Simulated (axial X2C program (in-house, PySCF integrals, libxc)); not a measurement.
# BiP⁻: from the state search to constants

Aim: find the lowest determinant of BiP⁻, scan the bond at several levels and fit the constants, once spin-free and once with spin–orbit coupling.

Computed with an in-house X2C program for linear molecules on PySCF integrals. Level: all-electron X2C, Bi dyall-acv3z, P dyall-av3z.

All values are calculated.

## 1. The job

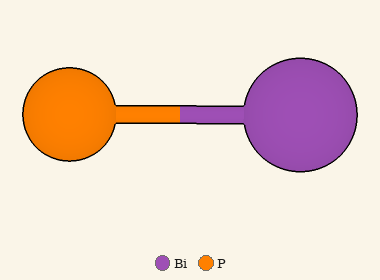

The two atoms at 2.430 Å (bismuth purple, phosphorus orange).

task.json

```json
{"zs": [83, 15], "q": -1, "bas": ["dyall-acv3z", "dyall-av3z"], "levels": ["PBE0", "HF", "BP86"], "cc": true, "r0": 2.43, "thr": -1.0, "nmax": 90, "npts": 10, "nst": 2, "ntry": 6}
```

Keys: zs atomic numbers; q charge; bas basis sets; levels methods (HF also brings MP2); cc coupled cluster on or off; r0 starting distance in Å; thr threshold in hartree for freezing inner shells (an s shell follows its p shell); nmax most natural virtual spinors; npts points asked for on the curve; nst determinants followed; ntry starts of the search.

On the command line:

```
python so2c.py task.json out
```

Spin-free means the one-electron spin-free X2C Hamiltonian; two-component (2c) means X2C with spin–orbit coupling and atomic mean-field two-electron Coulomb and Gaunt terms. Basis: Bi dyall-acv3z contracted to [13s15p11d7f1g], P dyall-av3z contracted to [9s8p3d2f]; Gaussian nuclei, density fitting. Masses: Bi 208.980 u, P 30.974 u.

Notation: σ, π±, δ± give the projection m of an orbital's angular momentum (0, ±1, ±2), α and β its spin, Λ and M_S the sums; ω is the projection of a spinor's total angular momentum and Ω the sum. Logs are in hartree.

The results follow Hamiltonian by Hamiltonian and level by level.

## 2. Search for the lowest determinant

Determinants are compared with PBE0 at 2.430 Å.

Spin-free determinants:

```
ΔE (eV)             state                                  open shells
   0.00  M_S = 1/2, Λ = 1                    beyond closed shells: π+α
   1.05  M_S = 3/2, Λ = 1  beyond closed shells: 2 × π+α, π+β, 2 × π-α
   1.56  M_S = 1/2, Λ = 0                     beyond closed shells: σα
   1.87  M_S = 3/2, Λ = 0           beyond closed shells: σα, π+α, π-α
   1.89  M_S = 1/2, Λ = 1  beyond closed shells: π+α, 2 × π+β, 2 × π-α
   1.89  M_S = 1/2, Λ = 3  beyond closed shells: 2 × π+α, 2 × π+β, π-α
   3.05  M_S = 3/2, Λ = 0  beyond closed shells: σα, π+α, π+β, 2 × π-α
```

Two-component determinants:

```json
{"ΔE (eV)": "0.00", "state": "Ω = 1/2", "open shells": "excess of +ω over −ω: ω = 1/2"}
{"ΔE (eV)": "0.55", "state": "Ω = 3/2", "open shells": "excess of +ω over −ω: ω = 3/2"}
{"ΔE (eV)": "1.20", "state": "Ω = 5/2", "open shells": "excess of +ω over −ω: ω = -1/2, 2 × ω = 3/2"}
{"ΔE (eV)": "1.46", "state": "Ω = 3/2", "open shells": "excess of +ω over −ω: ω = 3/2"}
{"ΔE (eV)": "1.61", "state": "Ω = 1/2", "open shells": "excess of +ω over −ω: 2 × ω = -1/2, ω = 3/2"}
{"ΔE (eV)": "2.01", "state": "Ω = 7/2", "open shells": "excess of +ω over −ω: ω = 1/2, 2 × ω = 3/2"}
{"ΔE (eV)": "2.24", "state": "Ω = 5/2", "open shells": "excess of +ω over −ω: 2 × ω = 1/2, ω = 3/2"}
```

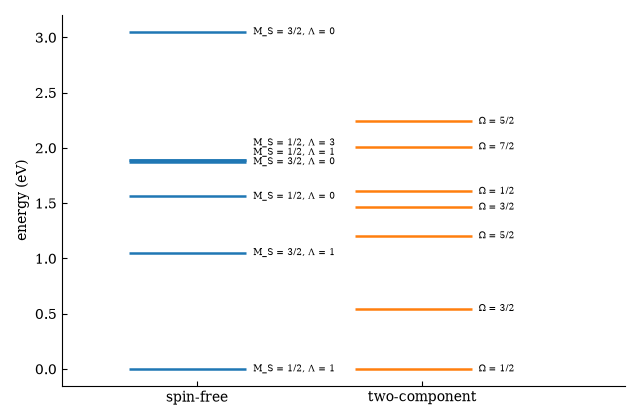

The determinants found, each set from its own lowest.

## 3. PBE0, spin-free

State followed: M_S = 1/2, Λ = 1 (beyond closed shells: π+α). The scan is laid around 2.404 Å, a first estimate of the minimum, and this SCF restarts from the orbitals of the search.

Output at 2.404 Å:

```text
spin-free X2C-1e  PBE0
basis functions 233  fitting functions 1249  grid points 5081
iter        total energy     max residual
   1     -21876.064424295     3.28e+01
   2     -21877.287626628     1.25e+01
   3     -21877.500675117     1.85e+00
   4     -21877.514749492     3.58e-01
   5     -21877.516783206     4.38e-01
   6     -21877.518778137     3.13e-01
   7     -21877.519204341     2.21e-01
   8     -21877.519809357     3.50e-02
   9     -21877.519819125     9.02e-03
  10     -21877.519824118     2.94e-03
  11     -21877.519824745     3.13e-03
  12     -21877.519824962     6.40e-04
  13     -21877.519825068     9.02e-04
  14     -21877.519825156     1.21e-03
  15     -21877.519825215     6.69e-04
  16     -21877.519825227     4.28e-04
  17     -21877.519825229     2.47e-04
  18     -21877.519825230     4.37e-05
  19     -21877.519825230     1.90e-05
converged
one-electron -30479.40239441  Coulomb 8754.68553934  exact exchange -105.08224763  xc functional -321.77464416  nuclear repulsion 274.05392163
```

Along the bond, energies from the lowest point:

```tsv
R (Å)	E (eV)	μ (D)	HOMO (eV)	LUMO (eV)	iterations
2.188	0.2974	-3.92	0.87	2.27	33
2.260	0.0844	-4.22	0.74	2.16	29
2.332	0.0000	-4.48	0.60	2.04	29
2.404	0.0132	-4.70	0.47	1.91	19
2.488	0.1185	-4.85	0.33	1.77	34
2.572	0.2841	-4.82	0.22	1.68	32
```

Dipoles are positive if P is the positive end and refer to the centre of mass.

Outer orbitals at the reference distance:

```json
{"symmetry": "σα", "occupied": "yes", "ε (eV)": "-23.84", "atomic character": "99% Bi d"}
{"symmetry": "σβ", "occupied": "yes", "ε (eV)": "-23.82", "atomic character": "99% Bi d"}
{"symmetry": "δ+α", "occupied": "yes", "ε (eV)": "-23.81", "atomic character": "100% Bi d"}
{"symmetry": "δ-α", "occupied": "yes", "ε (eV)": "-23.78", "atomic character": "100% Bi d"}
{"symmetry": "π+α", "occupied": "yes", "ε (eV)": "-23.74", "atomic character": "100% Bi d"}
{"symmetry": "δ-β", "occupied": "yes", "ε (eV)": "-23.73", "atomic character": "100% Bi d"}
{"symmetry": "δ+β", "occupied": "yes", "ε (eV)": "-23.73", "atomic character": "100% Bi d"}
{"symmetry": "π-α", "occupied": "yes", "ε (eV)": "-23.73", "atomic character": "100% Bi d"}
{"symmetry": "π+β", "occupied": "yes", "ε (eV)": "-23.71", "atomic character": "100% Bi d"}
{"symmetry": "π-β", "occupied": "yes", "ε (eV)": "-23.71", "atomic character": "100% Bi d"}
{"symmetry": "σα", "occupied": "yes", "ε (eV)": "-12.05", "atomic character": "46% Bi s, 33% P s, 8% P p"}
{"symmetry": "σβ", "occupied": "yes", "ε (eV)": "-11.73", "atomic character": "48% Bi s, 29% P s, 9% P p"}
{"symmetry": "σα", "occupied": "yes", "ε (eV)": "-8.57", "atomic character": "41% P s, 28% Bi s, 12% Bi p"}
{"symmetry": "σβ", "occupied": "yes", "ε (eV)": "-7.97", "atomic character": "43% P s, 26% Bi s, 14% Bi p"}
{"symmetry": "σα", "occupied": "yes", "ε (eV)": "-2.05", "atomic character": "50% P p, 38% Bi p, 5% Bi s"}
{"symmetry": "π+α", "occupied": "yes", "ε (eV)": "-1.87", "atomic character": "56% P p, 38% Bi p, 2% Bi f"}
{"symmetry": "σβ", "occupied": "yes", "ε (eV)": "-1.86", "atomic character": "50% P p, 38% Bi p, 5% Bi s"}
{"symmetry": "π-α", "occupied": "yes", "ε (eV)": "-1.50", "atomic character": "53% P p, 40% Bi p, 2% Bi d"}
{"symmetry": "π-β", "occupied": "yes", "ε (eV)": "-1.11", "atomic character": "46% P p, 46% Bi p, 3% P d"}
{"symmetry": "π+β", "occupied": "yes", "ε (eV)": "-1.11", "atomic character": "46% P p, 46% Bi p, 3% P d"}
{"symmetry": "π+α", "occupied": "yes", "ε (eV)": "0.47", "atomic character": "44% Bi p, 28% P p, 12% Bi d"}
{"symmetry": "π-α", "occupied": "no", "ε (eV)": "1.91", "atomic character": "42% Bi p, 28% P p, 14% Bi d"}
{"symmetry": "π-β", "occupied": "no", "ε (eV)": "2.41", "atomic character": "38% Bi p, 32% P p, 16% Bi d"}
{"symmetry": "π+β", "occupied": "no", "ε (eV)": "2.41", "atomic character": "38% Bi p, 32% P p, 16% Bi d"}
{"symmetry": "σα", "occupied": "no", "ε (eV)": "2.71", "atomic character": "83% Bi p, 9% P p, 3% Bi s"}
```

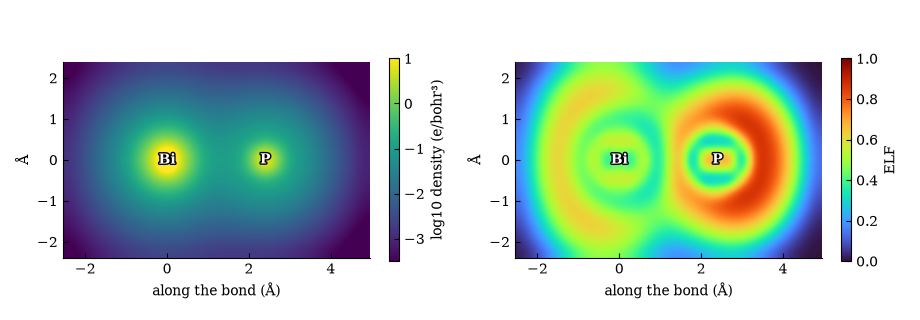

PBE0 fields in a plane through the axis, from a grid of 0.3 Å; Bi lies at z = 0 and P at z = 2.404 Å; the ELF is damped to zero where the density is low.

Re = 2.356 Å, ωe = 416 cm⁻¹, Be = 0.1126 cm⁻¹, De = 3.25 eV, μ = -4.56 D.

## 4. HF, spin-free

Output at 2.404 Å:

```text
spin-free X2C-1e  HF
basis functions 233  fitting functions 1249  grid points 5081
iter        total energy     max residual
   1     -21870.991923962     6.45e-01
   2     -21871.030143866     1.41e-02
   3     -21871.031524825     2.42e-02
   4     -21871.032290781     9.92e-03
   5     -21871.033496532     1.12e-02
   6     -21871.036144142     5.47e-02
   7     -21871.037389771     8.61e-02
   8     -21871.039068265     9.62e-02
   9     -21871.044484053     7.51e-02
  10     -21871.046332590     2.98e-02
  11     -21871.047110387     1.46e-02
  12     -21871.047370807     6.41e-03
  13     -21871.047400667     1.12e-03
  14     -21871.047411911     1.03e-03
  15     -21871.047414070     3.66e-04
  16     -21871.047414980     5.49e-05
  17     -21871.047415186     1.07e-04
  18     -21871.047415215     3.33e-05
  19     -21871.047415223     8.68e-06
  20     -21871.047415224     1.36e-05
  21     -21871.047415225     5.02e-06
  22     -21871.047415225     9.98e-07
converged
one-electron -30479.77826880  Coulomb 8755.22449630  exact exchange -420.54756436  xc functional 0.00000000  nuclear repulsion 274.05392163
```

No constants are quoted: too few points lie around the minimum for a second fit to confirm the first.

## 5. BP86, spin-free

Output at 2.404 Å:

```text
spin-free X2C-1e  BP86
basis functions 233  fitting functions 1249  grid points 5081
iter        total energy     max residual
   1     -21880.431372030     2.93e-01
   2     -21880.437379621     6.06e-03
   3     -21880.437518426     7.16e-03
   4     -21880.437539364     5.00e-03
   5     -21880.437554706     1.60e-03
   6     -21880.437561697     1.83e-03
   7     -21880.437564668     1.07e-03
   8     -21880.437565397     1.45e-04
   9     -21880.437565510     1.13e-04
  10     -21880.437565533     1.49e-05
  11     -21880.437565539     1.56e-05
converged
one-electron -30478.70958004  Coulomb 8753.97485345  exact exchange 0.00000000  xc functional -429.75676058  nuclear repulsion 274.05392163
```

Re = 2.397 Å, ωe = 381 cm⁻¹, ωexe = 1.07 cm⁻¹, Be = 0.1088 cm⁻¹, De = 3.68 eV, μ = -4.45 D.

## 6. MP2 and beyond, spin-free

Correlated methods: 11 electrons correlated (frozen shells, counted by type: Bi 5 s, 4 p, 3 d, 1 f; P 2 s, 1 p), 281 virtual spinors in MP2, 90 natural virtuals in coupled cluster.

Output of the correlated part at 2.404 Å:

```text
correlated 11  virtual 281  natural virtual 90  E(MP2) -0.222190964  MP2 remainder -0.010937992
iter   CCSD correlation   residual
   1     -0.227971296   1.58e-01
   2     -0.237522926   8.39e-02
   3     -0.242325910   5.88e-02
   4     -0.246429086   4.17e-02
   5     -0.248379387   2.04e-02
   6     -0.248799595   1.02e-02
   7     -0.249183048   5.59e-03
   8     -0.249167517   2.51e-03
   9     -0.249194686   9.66e-04
  10     -0.249197982   3.93e-04
  11     -0.249195717   2.10e-04
  12     -0.249197933   1.30e-04
  13     -0.249195703   7.36e-05
  14     -0.249196249   3.41e-05
  15     -0.249196608   1.34e-05
  16     -0.249197028   6.76e-06
  17     -0.249197261   3.49e-06
  18     -0.249197406   1.84e-06
  19     -0.249197488   1.01e-06
  20     -0.249197540   4.92e-07
  21     -0.249197553   2.44e-07
(T) -0.017584977  T1 0.1200  D1 0.2391  max T2 0.126
```

T1 in the output is the amplitude norm over the root of the electron number; divide by √2 for the Lee–Taylor value.

MP2: No constants are quoted: the reference is strongly spin-contaminated.

CCSD: Re = 2.375 Å, ωe = 390 cm⁻¹, Be = 0.1108 cm⁻¹, De = 2.69 eV. T1 at Re = 0.084 (Lee–Taylor, the printed value over √2).

CCSD(T): Re = 2.375 Å, ωe = 402 cm⁻¹, Be = 0.1108 cm⁻¹, De = 2.96 eV. T1 at Re = 0.084 (Lee–Taylor, the printed value over √2).

## 7. A higher determinant, spin-free

State: M_S = 3/2, Λ = 1 (beyond closed shells: 2 × π+α, π+β, 2 × π-α).

Output at the reference distance:

```text
spin-free X2C-1e  PBE0
basis functions 233  fitting functions 1249  grid points 5081
iter        total energy     max residual
   1     -21876.006254868     3.30e+01
   2     -21877.230149322     1.40e+01
   3     -21877.461435156     1.72e+00
   4     -21877.472648988     4.59e-01
   5     -21877.477304458     3.80e-01
   6     -21877.477947812     1.36e-01
   7     -21877.478234910     6.06e-02
   8     -21877.478303919     7.29e-02
   9     -21877.478328014     5.16e-03
  10     -21877.478329109     4.86e-03
  11     -21877.478329596     2.06e-03
  12     -21877.478329642     9.64e-04
  13     -21877.478329649     5.69e-05
  14     -21877.478329650     8.12e-05
  15     -21877.478329650     3.83e-05
  16     -21877.478329650     1.89e-05
converged
one-electron -30479.53845142  Coulomb 8754.92343605  exact exchange -105.10699923  xc functional -321.81023667  nuclear repulsion 274.05392163
```

```tsv
R (Å)	E above the lowest PBE0 point (eV)
2.188	2.157
2.260	1.682
2.332	1.355
2.404	1.142
2.488	1.008
2.572	0.965
```

No constants are quoted: the lowest point is the long end of the scan.

## 8. The spin-free curves together

Energy (eV) of the followed determinant, spin-free, from each level's lowest point:

```tsv
R (Å)	PBE0	HF	MP2 (spin-contaminated)	CCSD	CCSD(T)	BP86
2.188	0.297	0.580	0.172	0.347	0.363	0.418
2.260	0.084	0.298	0.040	0.113	0.119	0.162
2.332	0.000	0.125	0.000	0.008	0.010	0.033
2.404	0.013	0.033	0.026	0.000	0.000	0.000
2.488	0.119	0.000	0.115	0.075	0.080	0.053
2.572	0.284	0.024	0.246	0.209	0.227	0.176
```

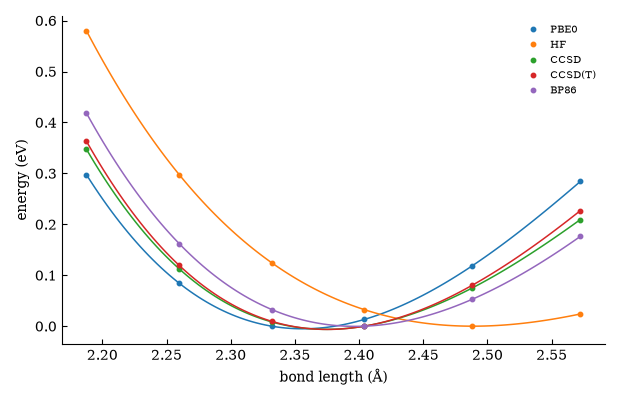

Curves of the followed state, spin-free, each from its own lowest point. Left out: MP2.

(Part 1 of 2 ends here.)

Run times: 13 timed runs behind this (inputs of 2 atoms) took 5.6 to 55 s of wall time each (median 19 s), on one thread of Arm Neoverse V1. The hosts were shared with other jobs, which can slow a run.
